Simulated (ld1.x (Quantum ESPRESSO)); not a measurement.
B: pseudopotential generation

- system: boron (B, Z = 5), core [He], reference valence 2s2 2p1, valence charge 3.
- method: PAW potential, LDA (PZ), scalar-relativistic, made with ld1.x (Quantum ESPRESSO) 7.5

## The input
```
 &input
   title='B', zed=5., rel=1, dft='PZ', iswitch=3,
   config='[He] 2s2 2p1 3d-2',
   nld=3, rlderiv=2.85, eminld=-3.0, emaxld=5.0, deld=0.02
 /
 &inputp
   pseudotype=3, lpaw=.true., tm=.true., lloc=2,
   nlcc=.true., new_core_ps=.true., rcore=1.10,
   which_augfun='BG', rmatch_augfun=1.25,
   file_pseudopw='B.UPF', file_wfcaegen='ae.wfc', file_wfcncgen='nc.wfc', file_beta='beta', file_chi='chi', file_wfcusgen='us.wfc'
 /
5
2S  1  0   2.00   0.00  1.60  1.75  0.0
2S  1  0   0.00  -0.05  1.60  1.75  0.0
2P  2  1   1.00   0.00  2.10  2.60  0.0
2P  2  1   0.00   1.70  2.10  2.60  0.0
3D  3  2  -2.00   0.05  2.60  2.60  0.0
 &test
   configts(1)='2s2 2p1'
 /
```

Hardware: 1 CPU thread, shared host.

Launched with:
```bash
ld1.x < B.in > B.out
```

## The program's output
```
     Program LD1 v.7.5
     --------------------------- All-electron run ----------------------------

     B
     scalar relativistic calculation

     atomic number is  5.00
     dft =PZ   lsd =0 sic =0 latt =0  beta=0.20 tr2=1.0E-14
     Exchange-correlation= PZ
                           (   1   1   0   0   0   0   0)
     mesh =1059 r(mesh) = 101.04461 a.u. xmin = -7.00 dx = 0.01250
     1 Ry =  13.60569312 eV, c = 137.03599908

     n l     nl                  e(Ry)          e(Ha)          e(eV)
     1 0     1S 1( 2.00)       -13.1316        -6.5658      -178.6638
     2 0     2S 1( 2.00)        -0.6901        -0.3451        -9.3898
     2 1     2P 1( 1.00)        -0.2734        -0.1367        -3.7204

     final scf error:  2.8E-15 reached in  32 iterations

     Etot =     -48.701118 Ry,     -24.350559 Ha,    -662.612468 eV

     Ekin =      48.362292 Ry,      24.181146 Ha,     658.002502 eV
     Encl =    -113.027233 Ry,     -56.513616 Ha,   -1537.813844 eV
     Eh   =      23.011419 Ry,      11.505709 Ha,     313.086301 eV
     Exc  =      -7.047596 Ry,      -3.523798 Ha,     -95.887428 eV

     normalization and overlap integrals

     s(1S/1S) =  1.000000  <r> =   0.3322  <r2> =    0.1500  r(max) =   0.2129
     s(2S/2S) =  1.000000  <r> =   1.9653  <r2> =    4.6702  r(max) =   1.5152
     s(2P/2P) =  1.000000  <r> =   2.2891  <r2> =    6.8012  r(max) =   1.5536

     ------------------------ End of All-electron run ------------------------

     --------------------- Generating PAW atomic setup --------------------

      Generating local pot.: lloc=2, matching radius rcloc =   2.6000

      Computing core charge for nlcc:

       r > 1.11 : true rho core
      Core charge pseudized with two Bessel functions
      Integrated core pseudo-charge :   0.26
      Wfc-us  2S rcutus= 1.760  Estimated cut-off energy=    14.79 Ry
      Wfc-us  2S rcutus= 1.760  Estimated cut-off energy=    16.32 Ry
      Wfc-us  2P rcutus= 2.626  Estimated cut-off energy=    11.35 Ry
      Wfc-us  2P rcutus= 2.626  Estimated cut-off energy=     9.91 Ry

     Required augmentation: BG   radius:    1.250000
     Message from routine us2paw:
     WARNING: using Bloechl style augmentation functions is not a good idea, as analytical overlap are not implemented in pwscf: use BESSEL or GAUSS instead.
     Message from routine us2paw:
     WARNING: using Bloechl style augmentation functions is not a good idea, as analytical overlap are not implemented in pwscf: use BESSEL or GAUSS instead.
     Message from routine us2paw:
     WARNING: using Bloechl style augmentation functions is not a good idea, as analytical overlap are not implemented in pwscf: use BESSEL or GAUSS instead.
     Message from routine us2paw:
     WARNING: using Bloechl style augmentation functions is not a good idea, as analytical overlap are not implemented in pwscf: use BESSEL or GAUSS instead.
     Message from routine us2paw:
     WARNING: using Bloechl style augmentation functions is not a good idea, as analytical overlap are not implemented in pwscf: use BESSEL or GAUSS instead.
     Message from routine us2paw:
     WARNING: using Bloechl style augmentation functions is not a good idea, as analytical overlap are not implemented in pwscf: use BESSEL or GAUSS instead.
     Message from routine us2paw:
     WARNING: using Bloechl style augmentation functions is not a good idea, as analytical overlap are not implemented in pwscf: use BESSEL or GAUSS instead.
     Message from routine us2paw:
     WARNING: using Bloechl style augmentation functions is not a good idea, as analytical overlap are not implemented in pwscf: use BESSEL or GAUSS instead.
     Message from routine us2paw:
     WARNING: using Bloechl style augmentation functions is not a good idea, as analytical overlap are not implemented in pwscf: use BESSEL or GAUSS instead.
     Message from routine us2paw:
     WARNING: using Bloechl style augmentation functions is not a good idea, as analytical overlap are not implemented in pwscf: use BESSEL or GAUSS instead.
     Message from routine us2paw:
     WARNING: using Bloechl style augmentation functions is not a good idea, as analytical overlap are not implemented in pwscf: use BESSEL or GAUSS instead.
     Message from routine us2paw:
     WARNING: using Bloechl style augmentation functions is not a good idea, as analytical overlap are not implemented in pwscf: use BESSEL or GAUSS instead.
     Message from routine us2paw:
     WARNING: using Bloechl style augmentation functions is not a good idea, as analytical overlap are not implemented in pwscf: use BESSEL or GAUSS instead.
     Message from routine us2paw:
     WARNING: using Bloechl style augmentation functions is not a good idea, as analytical overlap are not implemented in pwscf: use BESSEL or GAUSS instead.
     Message from routine us2paw:
     WARNING: using Bloechl style augmentation functions is not a good idea, as analytical overlap are not implemented in pwscf: use BESSEL or GAUSS instead.
     Message from routine us2paw:
     WARNING: using Bloechl style augmentation functions is not a good idea, as analytical overlap are not implemented in pwscf: use BESSEL or GAUSS instead.
     Message from routine us2paw:
     WARNING: using Bloechl style augmentation functions is not a good idea, as analytical overlap are not implemented in pwscf: use BESSEL or GAUSS instead.
     Message from routine us2paw:
     WARNING: using Bloechl style augmentation functions is not a good idea, as analytical overlap are not implemented in pwscf: use BESSEL or GAUSS instead.
     Message from routine us2paw:
     WARNING: using Bloechl style augmentation functions is not a good idea, as analytical overlap are not implemented in pwscf: use BESSEL or GAUSS instead.
     Message from routine us2paw:
     WARNING: using Bloechl style augmentation functions is not a good idea, as analytical overlap are not implemented in pwscf: use BESSEL or GAUSS instead.
     Message from routine us2paw:
     WARNING: using Bloechl style augmentation functions is not a good idea, as analytical overlap are not implemented in pwscf: use BESSEL or GAUSS instead.
     Message from routine us2paw:
     WARNING: using Bloechl style augmentation functions is not a good idea, as analytical overlap are not implemented in pwscf: use BESSEL or GAUSS instead.
     Gaussians generated with zeta:    18.062500

 %%%%%%%%%%%%%%%%%%%%%%%%%%%%%%%%%%%%%%%%%%%%%%%%%%%%%%%%%%%%%%%%%%%%%%%%%%%%%%
     Error in routine new_paw_hamiltonian (1):
     negative rho
 %%%%%%%%%%%%%%%%%%%%%%%%%%%%%%%%%%%%%%%%%%%%%%%%%%%%%%%%%%%%%%%%%%%%%%%%%%%%%%

     stopping ...
```

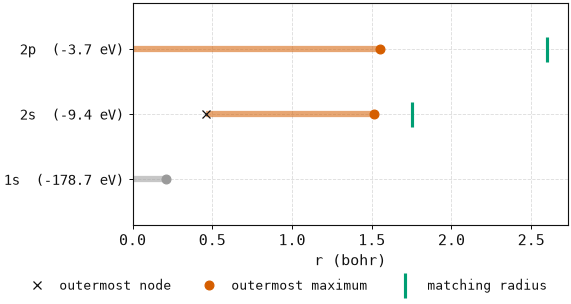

Outer shells of the all-electron reference atom: each bar runs from the outermost node (or the nucleus) to the outermost maximum of u(r); the tick is the radius chosen for the pseudo-wave. Shells without a tick have no pseudo-wave of their own. Levels, nodes and maxima are from ld1.x, scalar-relativistic.

- Radii against the shells: 2s: 1.75 bohr, outside the maximum; 2p: 2.60 bohr, outside the maximum.

## Outcome

| quantity | value |
| --- | --- |
| outcome | ended with an error |

## What went wrong

The generator stopped with the message “new_paw_hamiltonian: negative rho”. In words: the spherical valence density built from the smooth waves and the augmentation charge turned negative at some radius.

The calculation behind this lasted 0.17 s of wall time on one thread (processor not recorded).
